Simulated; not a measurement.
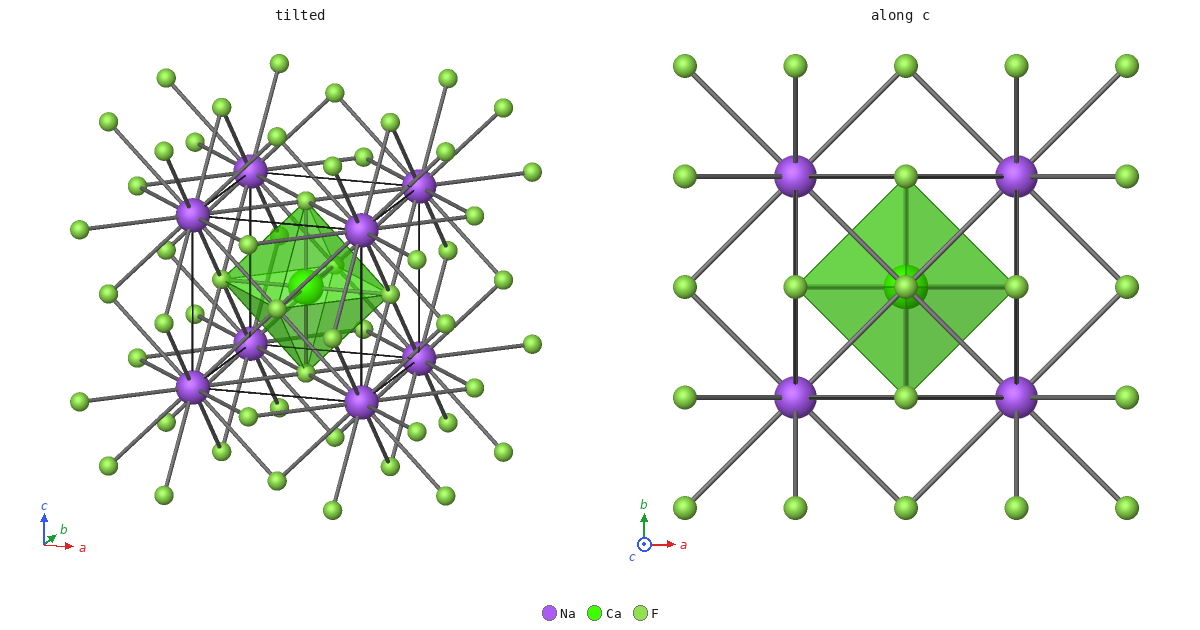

Shown here is a polyhedral view of the crystal, taken slightly off an axis and along the c axis. Lines trace the edges of the conventional unit cell. A few atoms beyond the faces are included.

NaCaF₃, cubic perovskite, space group Pm-3m (No. 221), a = 4.381 Å, b = 4.381 Å, c = 4.381 Å, α = 90.00°, β = 90.00°, γ = 90.00°. The initial geometry was a structure type filled with these elements by a generator (whether the compound takes this form wasn't checked). Earlier steps of the study may have refined or changed the cell and positions. An electronic-structure calculation with the program was run on it.

This one geometry was computed with an electronic-structure code (DFT, plane waves, PAW) at three levels of theory: HSE06, PBE and r2SCAN. It was relaxed beforehand with r2SCAN.

**Which level gives the highest pressure at this volume, and what does that say about its equilibrium volume?**

Highest: PBE (1.8 GPa), which points to the largest equilibrium volume. Lowest, with the smallest volume: r2SCAN (0.0 GPa). Levels within 0.5 GPa of each other can't be told apart.

**How does the band gap change with the level of theory?**

PBE: a gap of 5.10 eV, indirect; r2SCAN: a gap of 5.93 eV, indirect; HSE06: a gap of 7.10 eV, indirect.

**Collect the results in a table.**

| level | cutoff (eV) | k-mesh of the run's cell | gap (eV) | pressure (GPa) |
| --- | --- | --- | --- | --- |
| HSE06 | 420 | 4×4×4 | 7.10 | 0.8 |
| PBE | 420 | 6×6×6 | 5.10 | 1.8 |
| r2SCAN | 500 | 6×6×6 | 5.93 | 0.0 |

Gaps are taken on the k-mesh, the band path or extra points of each run.

Wall time of the runs with 5 atoms in the input: PBE single point, 1 s; r2SCAN single point, 2.1 s; HSE06 single point, 22 s. They ran on 2 threads (processor not recorded). Launch command: `dft run input.yaml --threads 2 --pin off --max-ram 2211MiB --backend cpu --events-out ev --progress --plain --runs-dir out`. This isn't a like-for-like benchmark. The program was a development build.
